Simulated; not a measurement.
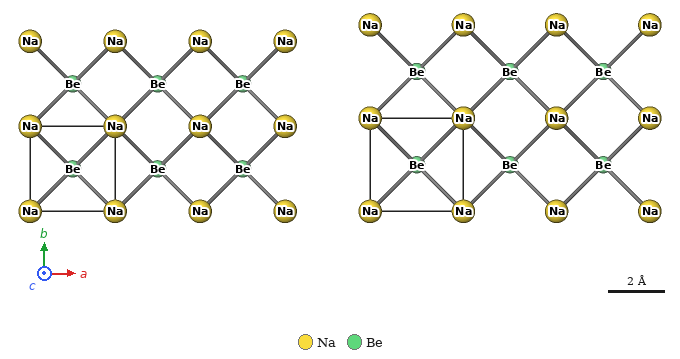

Two geometries of solid NaBe (built on the caesium chloride_221 type) (coarse preliminary run), drawn at one scale. One is the start of a relaxation, the other its converged end. A ball-and-stick model of the cell of the calculation, repeated 3 × 2 × 1 with one cell outlined, seen along the c axis.

Method: DFT PBE, scalar-relativistic, plane waves, PAW. Settings: plane-wave cutoff 420 eV; k-point mesh 6 × 6 × 6; occupations gaussian; smearing width 0.1 eV; no spin polarisation; cell and atoms relaxed; force threshold 0.04 eV/Å; at most 70 steps.

Question: Which one is relaxed?

Answer: The right one is the relaxed one. Case: caesium chloride type (Pm-3m, No. 221). The energy falls by 156 meV per atom in 3 accepted moves (4 points after the start). All forces vanish by symmetry, so only the cell relaxes. The pressure goes from 13.02 to 0.38 GPa. At 1 point the geometry stayed and the basis and grid were re-selected for the new cell (energy shift of 1.9 meV per atom at most each time). No atom moves by more than 0.005 Å relative to the cell. The volume changes by +31.9 %, with a = b = c 3.074 → 3.371 Å (+9.7 %). Some distances before and after: Na–Na 3.074 → 3.371 Å, Be–Na 2.662 → 2.920 Å. The space group stays Pm-3m (No. 221).

Timing: the PBE cell relaxation behind this (2 atoms in its input) took 3.6 s of wall time on one thread of Arm Neoverse V1, with a peak memory of 0.27 GiB. Command: `dft run input.yaml --threads 1 --pin off --max-ram 2560MiB --backend cpu --events-out ev --progress --plain --runs-dir out`. The host was shared with other jobs. The program was a development build.
